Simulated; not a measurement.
# Dielectric response of RbCl (001) films, part 3 of 5

Wanted: ε of rocksalt RbCl (001) by finite fields on slabs, and the band edges against the vacuum where run.

Plane-wave DFT, PBE, built-in PAW (the session's first sound run).

So far, gap on the k-mesh (eV): step 2 (relaxation, 6 atoms, units 3) 4.76; step 4 (applied field, field 0.05 V/Å) 4.66; step 5 (applied field, field -0.05 V/Å) 4.66; step 7 (field 0.05 V/Å, other threshold, other force threshold) 4.74; step 8 (field -0.05 V/Å, other threshold, other force threshold) 4.74.

### Step 9. Response with the atoms relaxed, 6 atoms, units 3

This step: plane-wave DFT, PBE, built-in PAW; response to a field along the normal, atoms relaxed.

The two relaxed runs give the static response.

Numbers from this step:

```yaml
equivalent_conductor_thickness_p_eps_0ae: 9.527 Å
distance_between_the_outer_atoms: 6.710 Å
```

Local field over the applied field, running mean. From the potentials at -0.05 and 0.05 V/Å; running mean over 3.29 Å, taken twice. Local field over applied field against z:

| z (Å) | local field over applied field |
| --- | --- |
| 4 | 0.991 |
| 6 | 0.854 |
| 8 | 0.249 |
| 10 | 0.0563 |
| 12 | 0.268 |
| 14 | 0.114 |
| 16 | 0.0788 |
| 18 | 0.674 |
| 20 | 0.983 |

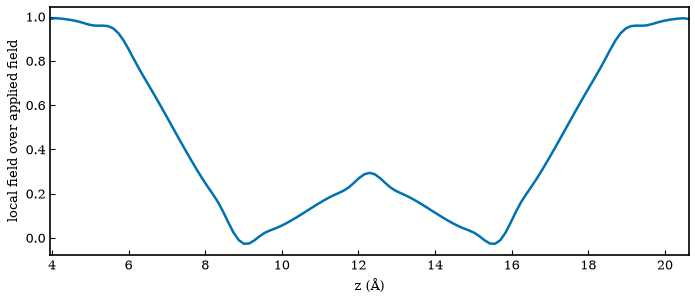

Local field over applied field against z.

The induced dipole is that of a conductor 9.53 Å thick.

### Step 10. Relaxation, 10 atoms, units 5

This step: plane-wave DFT, PBE, built-in PAW.

System of this step: RbCl (001), 5 units. The cell holds 10 atoms: 5 Rb and 5 Cl. Cell: a = 4.653 Å, b = 4.653 Å, c = 31.160 Å, α = 90.0°, β = 90.0°, γ = 90.0°. It derives from RbCl (rocksalt RbCl). Vacuum lies along c.

The next thickness, treated alike, so that differences show the interior and the faces cancel.

The input, input.yaml:

```yaml
crystal:
  lattice:
    - [4.65276262, 0.0, 0.0]
    - [0.0, 4.65276262, 0.0]
    - [0.0, 0.0, 31.16]
  atoms:
    - { symbol: Rb, position: [0.5, 0.5, 0.2888318357] }
    - { symbol: Cl, position: [0.0, 0.0, 0.2888318357] }
    - { symbol: Rb, position: [0.0, 0.0, 0.3944159178] }
    - { symbol: Cl, position: [0.5, 0.5, 0.3944159178] }
    - { symbol: Rb, position: [0.5, 0.5, 0.5] }
    - { symbol: Cl, position: [0.0, 0.0, 0.5] }
    - { symbol: Rb, position: [0.0, 0.0, 0.6055840822] }
    - { symbol: Cl, position: [0.5, 0.5, 0.6055840822] }
    - { symbol: Rb, position: [0.5, 0.5, 0.7111681643] }
    - { symbol: Cl, position: [0.0, 0.0, 0.7111681643] }
kpoints:
  mp_grid: { grid: [6, 6, 1] }
hamiltonian:
  xc: pbe
scf:
  occupations: { method: fixed }
  convergence: { dr2_threshold: 1.0e-09 }
efield:
  axis: 3
  dipole_correction: true
  ramp_position: 0.97
  ramp_width: 0.06
relax:
  f_tol: 0.003
  max_steps: 100
output:
  write_potential: true
  write_density: true
  volumetric_format: npy
```

On the command line:

```sh
dft run input.yaml --threads 4 --pin off --max-ram 8192MiB --backend cpu --events-out ev --progress --plain --runs-dir out
```

Numbers of over 12 decimals in the logs are rounded to 6 here.

The log of the run:

```text
[...]
Crystal: 10 atoms, lattice volume = 674.558 Å³
Basis set: ecut = 420 eV, 13161 PW (Γ), exchange–correlation on 64×64×432 points (8 copies of the dense FFT grid, shifted against one another)
Bands: 50, of which v1, the nominal top of the filled ones, is band 40 counted from 1 (39 counted from 0)
Symmetry: 8 space group operations
k-points: 10 of 36
[...]
- { symbol: Cl, position: [0.5, 0.5, 0.391763] }
    - { symbol: Rb, position: [0.5, 0.5, 0.500000] }
    - { symbol: Cl, position: [0, 0.0, 0.500000] }
    - { symbol: Rb, position: [3.5011739194118626e-18, 0.0, 0.608275] }
    - { symbol: Cl, position: [0.5, 0.5, 0.608237] }
    - { symbol: Rb, position: [0.5, 0.5, 0.715121] }
    - { symbol: Cl, position: [6.0195416471441986e-18, 0.0, 0.715794] }
[key lines of the parts left out:]
SCF converged after 6 iterations
Free energy (F): -21753.529150 eV
Fermi energy:    -2.244083 eV
Dipole field:    D = -0.000000 V/Å  (p = -0.000002 e·Å, saw-weighted, corrected)
Work function:   Φ+ = 6.0127 eV   Φ− = 6.0127 eV
```

The job ended after 27 s (4 threads of Arm Neoverse V1, shared host; peak memory 1.1 GiB; 1.7 min of CPU time).

Step by step:

| step | energy less that of the first step (eV) | largest force component (eV/Å) |
| --- | --- | --- |
| 1 | 0.0000 | 0.0590 |
| 2 | -0.0100 | 0.0239 |
| 3 | -0.0135 | 0.0041 |
| 4 | -0.0135 | 0.0007 |

The run keeps the 8 symmetry operations that it works with, so distortions that break them were not tested.

The atoms that moved most (Å):

| atom | dx | dy | dz | length |
| --- | --- | --- | --- | --- |
| Cl10 | 0.000 | 0.000 | 0.144 | 0.144 |
| Cl2 | 0.000 | 0.000 | -0.144 | 0.144 |
| Rb1 | 0.000 | 0.000 | -0.123 | 0.123 |
| Rb9 | 0.000 | 0.000 | 0.123 | 0.123 |
| Rb3 | 0.000 | 0.000 | -0.084 | 0.084 |
| Rb7 | 0.000 | 0.000 | 0.084 | 0.084 |
| Cl8 | 0.000 | 0.000 | 0.083 | 0.083 |
| Cl4 | 0.000 | 0.000 | -0.083 | 0.083 |

The relaxation took 4 steps and lowered the energy by 0.014 eV; the largest force on the free atoms ends at 7.2e-4 eV/Å.

The gap is 4.78 eV, with the valence edge 6.01 eV and the conduction edge 1.23 eV under the upper vacuum level.

### Step 11. Single point on the relaxed film, 10 atoms, units 5

The next thickness, treated alike, so that differences show the interior and the faces cancel.

input.yaml, the sections that differ from step 10:

```yaml
crystal:
  lattice:
    - [4.65276262, 0.0, 0.0]
    - [0.0, 4.65276262, 0.0]
    - [0.0, 0.0, 31.16]
  atoms:
    - { symbol: Rb, position: [0.5, 0.5, 0.2848786393] }
    - { symbol: Cl, position: [0.0, 0.0, 0.2842055993] }
    - { symbol: Rb, position: [0.0, 0.0, 0.3917251206] }
    - { symbol: Cl, position: [0.5, 0.5, 0.3917634696] }
    - { symbol: Rb, position: [0.5, 0.5, 0.4999999935] }
    - { symbol: Cl, position: [0.0, 0.0, 0.5000000032] }
    - { symbol: Rb, position: [0.0, 0.0, 0.6082748663] }
    - { symbol: Cl, position: [0.5, 0.5, 0.6082365445] }
    - { symbol: Rb, position: [0.5, 0.5, 0.7151213548] }
    - { symbol: Cl, position: [0.0, 0.0, 0.7157944089] }
output:
  eigenvalues: true
  write_potential: true
  write_density: true
  volumetric_format: npy
  elf: true
# kpoints, hamiltonian, scf, efield: as in step 10
# relax: removed
```

The log of the run:

```text
[...]
Crystal: 10 atoms, lattice volume = 674.558 Å³
Basis set: ecut = 420 eV, 13161 PW (Γ)
Bands: 50, of which v1, the nominal top of the filled ones, is band 40 counted from 1 (39 counted from 0)
Symmetry: 8 space group operations
k-points: 10 of 36
[...]
k-point 1: bands = [... 36 lower, -2.4006, -2.3539, -2.3163, -2.3157, 2.8715, 2.9879, 3.4684, 4.0355, ... 6 higher]
  k-point 2: bands = [... 36 lower, -2.4533, -2.4530, -2.4151, -2.3870, 3.6136, 3.6623, 4.2296, 4.7241, ... 6 higher]
  k-point 9: bands = [... 36 lower, -2.4020, -2.4020, -2.3593, -2.3226, 4.0017, 4.0017, 4.4279, 4.4279, ... 6 higher]
[key lines of the parts left out:]
SCF converged after 7 iterations
Free energy (F): -21753.529200 eV
Fermi energy:    -2.244147 eV
Dipole field:    D = -0.000001 V/Å  (p = -0.000002 e·Å, saw-weighted, corrected)
Work function:   Φ+ = 6.0127 eV   Φ− = 6.0127 eV
```

It took 10 s on 4 threads; peak memory 1.1 GiB; 40 s of CPU time.

The gap is 4.78 eV, with the valence edge 6.01 eV and the conduction edge 1.23 eV under the upper vacuum level.

### Step 12. Single point, 10 atoms, units 5, field 0.05 V/Å

input.yaml, as its differences from that of step 11:

```diff
@@ -22,3 +22,3 @@
   occupations: { method: fixed }
-  convergence: { dr2_threshold: 1.0e-09 }
+  convergence: { dr2_threshold: 1.0e-10 }
 efield:
@@ -28,4 +28,4 @@
   ramp_width: 0.06
+  amplitude: 0.05
 output:
-  eigenvalues: true
   write_potential: true
@@ -33,2 +33 @@
   volumetric_format: npy
-  elf: true
```

The log of the run:

```text
[...]
Crystal: 10 atoms, lattice volume = 674.558 Å³
Basis set: ecut = 420 eV, 13161 PW (Γ)
Bands: 50, of which v1, the nominal top of the filled ones, is band 40 counted from 1 (39 counted from 0)
Symmetry: 8 space group operations
k-points: 10 of 36
[...]
k-point 0: bands = [... 36 lower, -2.3362, -2.2628, -2.1006, -2.1006, 2.4367, 2.7660, 3.1721, 3.6823, ... 6 higher]
  k-point 1: bands = [... 36 lower, -2.4080, -2.2760, -2.2475, -2.1716, 2.7396, 3.0899, 3.4628, 3.9520, ... 6 higher]
  k-point 2: bands = [... 36 lower, -2.5323, -2.4834, -2.3082, -2.2646, 3.4234, 3.8364, 4.2132, 4.6138, ... 6 higher]
  k-point 9: bands = [... 36 lower, -2.4721, -2.2673, -2.2673, -2.2005, 3.9849, 3.9849, 4.4309, 4.4309, ... 6 higher]
[key lines of the parts left out:]
SCF converged after 11 iterations
Free energy (F): -21753.530642 eV
Fermi energy:    -2.100617 eV
Dipole field:    D = 0.015469 V/Å  (p = 0.057667 e·Å, saw-weighted, corrected)
```

Run time: 12 s. Hardware: 4 threads; peak memory 1.1 GiB; 46 s of CPU time.

The dipole is 0.0577 e·Å, and the gap on the mesh 4.537 eV.

### Step 13. Single point, 10 atoms, units 5, field -0.05 V/Å

input.yaml, as its differences from that of step 12:

```diff
@@ -28,3 +28,3 @@
   ramp_width: 0.06
-  amplitude: 0.05
+  amplitude: -0.05
 output:
```

The log of the run:

```text
[...]
Crystal: 10 atoms, lattice volume = 674.558 Å³
Basis set: ecut = 420 eV, 13161 PW (Γ)
Bands: 50, of which v1, the nominal top of the filled ones, is band 40 counted from 1 (39 counted from 0)
Symmetry: 8 space group operations
k-points: 10 of 36
[...]
k-point 0: bands = [... 36 lower, -2.3362, -2.2628, -2.1006, -2.1006, 2.4367, 2.7660, 3.1721, 3.6823, ... 6 higher]
  k-point 1: bands = [... 36 lower, -2.4080, -2.2760, -2.2475, -2.1717, 2.7396, 3.0899, 3.4628, 3.9520, ... 6 higher]
  k-point 2: bands = [... 36 lower, -2.5323, -2.4834, -2.3082, -2.2646, 3.4234, 3.8364, 4.2132, 4.6138, ... 6 higher]
  k-point 9: bands = [... 36 lower, -2.4721, -2.2673, -2.2673, -2.2005, 3.9849, 3.9849, 4.4309, 4.4309, ... 6 higher]
[key lines of the parts left out:]
SCF converged after 11 iterations
Free energy (F): -21753.530642 eV
Fermi energy:    -2.100625 eV
Dipole field:    D = -0.015469 V/Å  (p = -0.057667 e·Å, saw-weighted, corrected)
```

It took 12 s on 4 threads; peak memory 1.1 GiB.

The dipole is -0.0577 e·Å, and the gap on the mesh 4.537 eV.

### Step 14. Response with the atoms held, 10 atoms, units 5

This step: plane-wave DFT, PBE, built-in PAW; response to a field along the normal, atoms held.

Local field over the applied field, running mean. From the potentials at -0.05 and 0.05 V/Å; running mean over 3.29 Å, taken twice. Table of local field over applied field by z:

| z (Å) | local field over applied field |
| --- | --- |
| 4 | 0.962 |
| 5 | 0.970 |
| 6 | 0.884 |
| 7 | 0.735 |
| 8 | 0.577 |
| 9 | 0.469 |
| 10 | 0.431 |
| 11 | 0.428 |
| 12 | 0.431 |
| 13 | 0.434 |
| 14 | 0.436 |
| 15 | 0.436 |
| 16 | 0.436 |
| 17 | 0.436 |
| 18 | 0.435 |
| 19 | 0.432 |
| 20 | 0.428 |
| 21 | 0.430 |
| 22 | 0.459 |
| 23 | 0.555 |
| 24 | 0.708 |
| 25 | 0.863 |
| 26 | 0.961 |

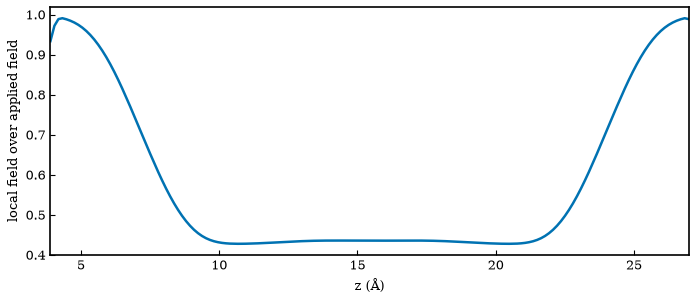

Local field over applied field, plotted against z.

The induced dipole is that of a conductor 9.64 Å thick.

### Step 15. Relaxing in the field, 10 atoms, units 5, field 0.05 V/Å

This step: plane-wave DFT, PBE, built-in PAW.

The same pair of relaxations in the field for this thickness.

input.yaml, as its differences from that of step 13:

```diff
@@ -28,3 +28,6 @@
   ramp_width: 0.06
-  amplitude: -0.05
+  amplitude: 0.05
+relax:
+  f_tol: 0.0006
+  max_steps: 70
 output:
```

The log of the run:

```text
[...]
Crystal: 10 atoms, lattice volume = 674.558 Å³
Basis set: ecut = 420 eV, 13161 PW (Γ), exchange–correlation on 64×64×432 points (8 copies of the dense FFT grid, shifted against one another)
Bands: 50, of which v1, the nominal top of the filled ones, is band 40 counted from 1 (39 counted from 0)
Symmetry: 8 space group operations
k-points: 10 of 36
[...]
- { symbol: Rb, position: [1.6493782389998553e-19, 0.0, 0.391852] }
    - { symbol: Cl, position: [0.5, 0.5, 0.391627] }
    - { symbol: Rb, position: [0.5, 0.5, 0.500208] }
    - { symbol: Cl, position: [-2.6790528336750437e-19, 0.0, 0.499794] }
    - { symbol: Rb, position: [1.987019066812811e-19, 0.0, 0.608428] }
    - { symbol: Cl, position: [0.5, 0.5, 0.608126] }
    - { symbol: Rb, position: [0.5, 0.5, 0.715447] }
    - { symbol: Cl, position: [-3.7407635766926866e-19, 0.0, 0.715507] }
[key lines of the parts left out:]
SCF converged after 6 iterations
Free energy (F): -21753.531411 eV
Fermi energy:    -2.200537 eV
Dipole field:    D = 0.024272 V/Å  (p = 0.090484 e·Å, saw-weighted, corrected)
```

Run time: 22 s. Hardware: 4 threads; peak memory 1 GiB.

Relaxation path:

| step | energy less that of the first step (eV) | largest force component (eV/Å) |
| --- | --- | --- |
| 1 | 0.0000 | 0.0252 |
| 2 | -0.0008 | 0.0082 |
| 3 | -0.0008 | 0.0005 |

Forces are held to the 8 operations that the run works with; a distortion that breaks them can't arise in this run.

The atoms that moved most (Å):

| atom | dx | dy | dz | length |
| --- | --- | --- | --- | --- |
| Cl2 | 0.000 | 0.000 | -0.010 | 0.010 |
| Rb9 | 0.000 | 0.000 | 0.010 | 0.010 |
| Cl10 | 0.000 | 0.000 | -0.009 | 0.009 |
| Rb1 | 0.000 | 0.000 | 0.008 | 0.008 |
| Rb5 | 0.000 | 0.000 | 0.006 | 0.006 |
| Cl6 | 0.000 | 0.000 | -0.006 | 0.006 |

The relaxed structure:

```xyz
10
Lattice="4.6528 0.0000 0.0000 0.0000 4.6528 0.0000 0.0000 0.0000 31.1600" Properties=species:S:1:pos:R:3
Rb    2.3264    2.3264    8.8848
Cl    0.0000    0.0000    8.8456
Rb    0.0000    0.0000   12.2101
Cl    2.3264    2.3264   12.2031
Rb    2.3264    2.3264   15.5865
Cl    0.0000    0.0000   15.5736
Rb    0.0000    0.0000   18.9586
Cl    2.3264    2.3264   18.9492
Rb    2.3264    2.3264   22.2933
Cl    0.0000    0.0000   22.2952
```

The relaxation took 3 steps and lowered the energy by 8.2e-4 eV; the largest force on the free atoms ends at 5.1e-4 eV/Å.

The dipole is 0.0905 e·Å, and the gap on the mesh 4.714 eV.

### Step 16. Field on, atoms free, 10 atoms, units 5, field -0.05 V/Å

The opposite sign, again from the field-free geometry; the difference of the two cancels what relaxes without a field.

input.yaml, as its differences from that of step 15:

```diff
@@ -28,3 +28,3 @@
   ramp_width: 0.06
-  amplitude: 0.05
+  amplitude: -0.05
 relax:
```

The log of the run:

```text
[...]
Crystal: 10 atoms, lattice volume = 674.558 Å³
Basis set: ecut = 420 eV, 13161 PW (Γ), exchange–correlation on 64×64×432 points (8 copies of the dense FFT grid, shifted against one another)
Bands: 50, of which v1, the nominal top of the filled ones, is band 40 counted from 1 (39 counted from 0)
Symmetry: 8 space group operations
k-points: 10 of 36
[...]
- { symbol: Rb, position: [-1.9867446743031767e-19, 0.0, 0.391572] }
    - { symbol: Cl, position: [0.5, 0.5, 0.391874] }
    - { symbol: Rb, position: [0.5, 0.5, 0.499792] }
    - { symbol: Cl, position: [2.6789636277821716e-19, 0.0, 0.500206] }
    - { symbol: Rb, position: [-1.6490831092399845e-19, 0.0, 0.608148] }
    - { symbol: Cl, position: [0.5, 0.5, 0.608373] }
    - { symbol: Rb, position: [0.5, 0.5, 0.714866] }
    - { symbol: Cl, position: [4.2734408678817225e-19, 0.0, 0.716123] }
[key lines of the parts left out:]
SCF converged after 6 iterations
Free energy (F): -21753.531411 eV
Fermi energy:    -2.200534 eV
Dipole field:    D = -0.024272 V/Å  (p = -0.090482 e·Å, saw-weighted, corrected)
```

Elapsed: 22 s, on 4 threads; peak memory 1.1 GiB; 86 s of CPU time.

Step by step:

| step | energy less that of the first step (eV) | largest force component (eV/Å) |
| --- | --- | --- |
| 1 | 0.0000 | 0.0252 |
| 2 | -0.0008 | 0.0082 |
| 3 | -0.0008 | 0.0005 |

Forces are held to the 8 operations that the run works with; a distortion that breaks them can't arise in this run.

The atoms that moved most (Å):

| atom | dx | dy | dz | length |
| --- | --- | --- | --- | --- |
| Cl10 | 0.000 | 0.000 | 0.010 | 0.010 |
| Rb1 | 0.000 | 0.000 | -0.010 | 0.010 |
| Cl2 | 0.000 | 0.000 | 0.009 | 0.009 |
| Rb9 | 0.000 | 0.000 | -0.008 | 0.008 |
| Rb5 | 0.000 | 0.000 | -0.006 | 0.006 |
| Cl6 | 0.000 | 0.000 | 0.006 | 0.006 |

The relaxation took 3 steps and lowered the energy by 8.2e-4 eV; the largest force on the free atoms ends at 5.1e-4 eV/Å.

The dipole is -0.0905 e·Å, and the gap on the mesh 4.714 eV.

### Step 17. Response with the atoms relaxed, 10 atoms, units 5

This step: plane-wave DFT, PBE, built-in PAW; response to a field along the normal, atoms relaxed.

Local field over the applied field, running mean. From the potentials at -0.05 and 0.05 V/Å; running mean over 3.29 Å, taken twice. The local field over applied field by z:

| z (Å) | local field over applied field |
| --- | --- |
| 4 | 0.969 |
| 5 | 0.962 |
| 6 | 0.831 |
| 7 | 0.538 |
| 8 | 0.253 |
| 9 | 0.00738 |
| 10 | 0.0582 |
| 11 | 0.128 |
| 12 | 0.206 |
| 13 | 0.203 |
| 14 | 0.172 |
| 15 | 0.141 |
| 16 | 0.133 |
| 17 | 0.166 |
| 18 | 0.199 |
| 19 | 0.219 |
| 20 | 0.139 |
| 21 | 0.0677 |
| 22 | 0.0115 |
| 23 | 0.213 |
| 24 | 0.490 |
| 25 | 0.782 |
| 26 | 0.960 |

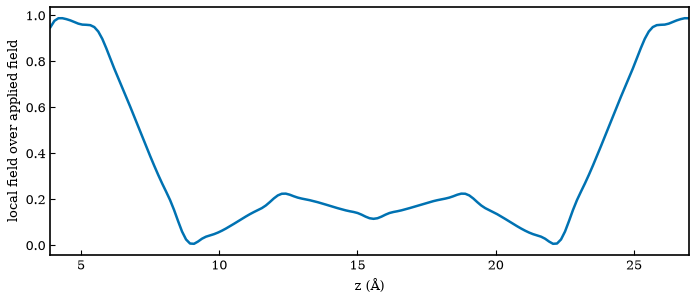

Local field over applied field against z.

The induced dipole is that of a conductor 15.13 Å thick.

(Part 3 of 5 ends here.)

[Logs are printed without paths, hosts, clocks, repeated set-up lines and the standing remarks that a program may print on its own settings, such as how far it seeks lower states.]

[Hosts, paths, dates, database ids (printed as entryN), source tags and the programs' standing remarks are cut or masked in the printed files.]

[Maps of the electrostatic potential energy from the program leave out the sawtooth potential of an applied field or a dipole correction, so their vacuum need not be flat; planar profiles and work functions include it.]
